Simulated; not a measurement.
C2H5AlCaO

The calculation's input:

```
crystal:
  periodic: [false, false, false]
  atoms:
    - {symbol: C, position_ang: [-0.804658, -0.098895, -1.131999]}
    - {symbol: C, position_ang: [-1.222662, 0.918411, -0.341264]}
    - {symbol: Al, position_ang: [-1.468055, 0.716632, 1.633465]}
    - {symbol: Ca, position_ang: [1.401052, -0.451811, 0.821429]}
    - {symbol: O, position_ang: [-0.097441, -0.065431, 2.224283]}
    - {symbol: H, position_ang: [-0.637350, -0.002982, -2.214710]}
    - {symbol: H, position_ang: [-1.369906, 1.872504, -0.876576]}
    - {symbol: H, position_ang: [-2.728774, 1.300901, 2.392987]}
    - {symbol: H, position_ang: [-0.683363, -1.130190, -0.750209]}
    - {symbol: H, position_ang: [2.671168, -1.961509, 0.295426]}
basis:
  gaussian: {orbitals: def2-TZVPD}
output: {forces: true, orbitals: {seedname: orbitals}}
hamiltonian: {xc: pbe0}
```

Run with:

```sh
dft run input.yaml --threads 2 --pin off --max-ram 4350MiB --events-out events.jsonl --progress --plain --runs-dir runs
```

Geometry: r2SCAN-D4/def2-SVP.

Theory: isolated molecule in a Gaussian basis; Kohn-Sham density functional theory, functional PBE0.

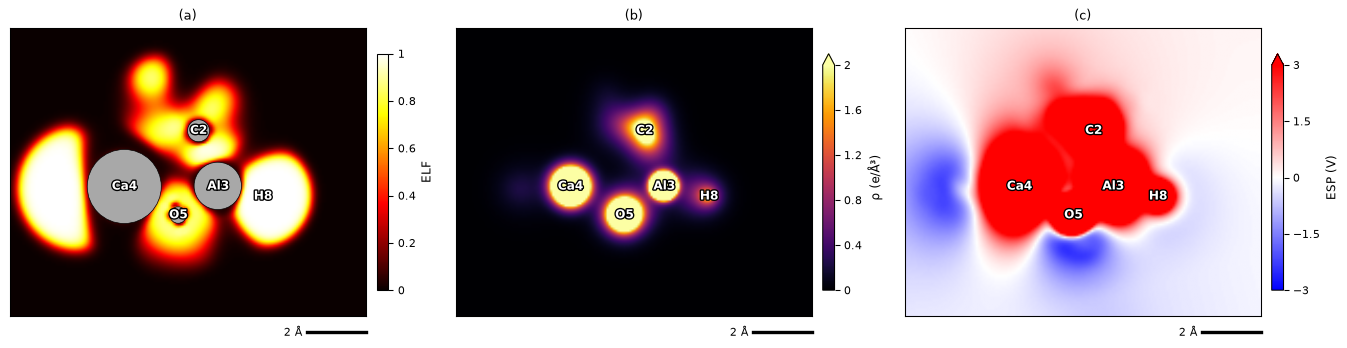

Figure 1. (a) electron localisation function; (b) electron density; (c) molecular electrostatic potential on the plane of atoms C2, Al3 and O5. Grey discs cover the atomic cores in the ELF map.

Q: Describe what can be read from this map.

A:
- The section cuts through C, Al, Ca, O and H sites.
- Al–O (1.69 Å): ρ is about 0.95 e/Å³ halfway; the ELF peaks at about 0.85 in the valence shell of O, 0.6 Å from its nucleus, and is about 0.45 at the midpoint.
- C–Al (2.00 Å): ρ at the midpoint is about 0.67 e/Å³; the ELF peaks at about 1 in the valence shell of C, 0.7 Å from its nucleus, and is about 0.90 at the midpoint.
- Ca–O (2.09 Å): ρ at the midpoint is about 0.5 e/Å³; the ELF peaks at about 0.85 in the valence shell of O, 0.6 Å from its nucleus, and drops to about 0.15 between the two atoms (a closed-shell, largely ionic contact).
- Al–H (1.58 Å): ρ at the midpoint is about 0.55 e/Å³; the ELF climbs to about 1 towards the hydrogen.
- In this plane, outside the dense part of the molecule, the potential is most negative (−2.4 V) near O5.

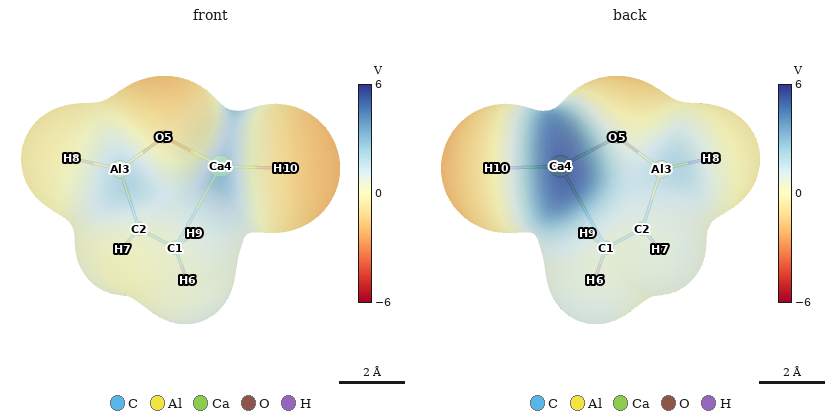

Figure 2. The molecular electrostatic potential painted on the density surface at 0.001 e/bohr³, seen from the front and from behind; red is negative and blue positive.

Q: Where is the surface potential most negative and most positive?

A: The most negative region (about −1.9 V) lies over H10, the most positive (about +5.4 V) over Ca4.

Q: How polar is the molecule by this calculation?

A: Its dipole moment is 4.72 D.

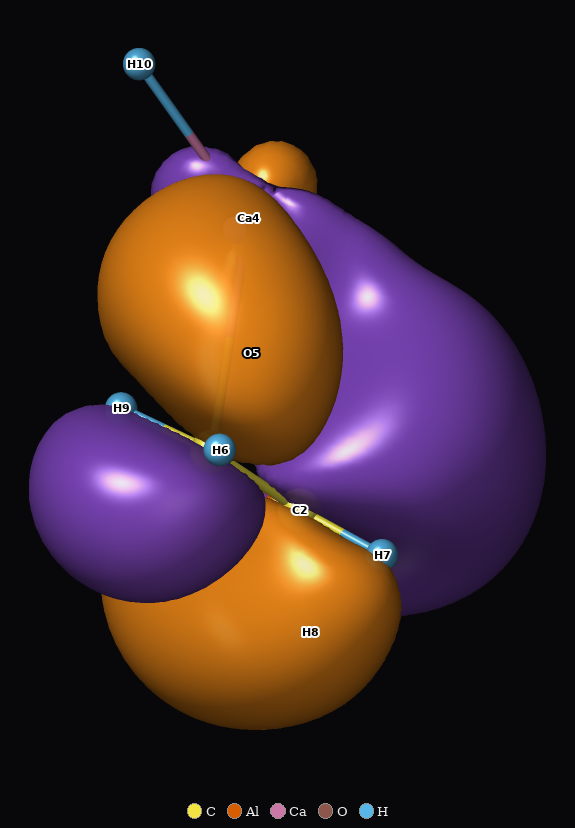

Figure 3. The LUMO at ±0.06 Å⁻³ᐟ² (orange and purple are the two phases), seen at an oblique angle.

Q: Where does this orbital lie, and at what energy?

A: It lies mainly on C1 (about 25 %), C2 (about 25 %), Al3 (about 25 %) and Ca4 (about 15 %). Its energy is −1.67 eV.

Run time: the run behind this (10 atoms in its input) took 11 s of wall time on 2 threads of Arm Neoverse V2. The host was shared, so the time is rough. The program was a development build.
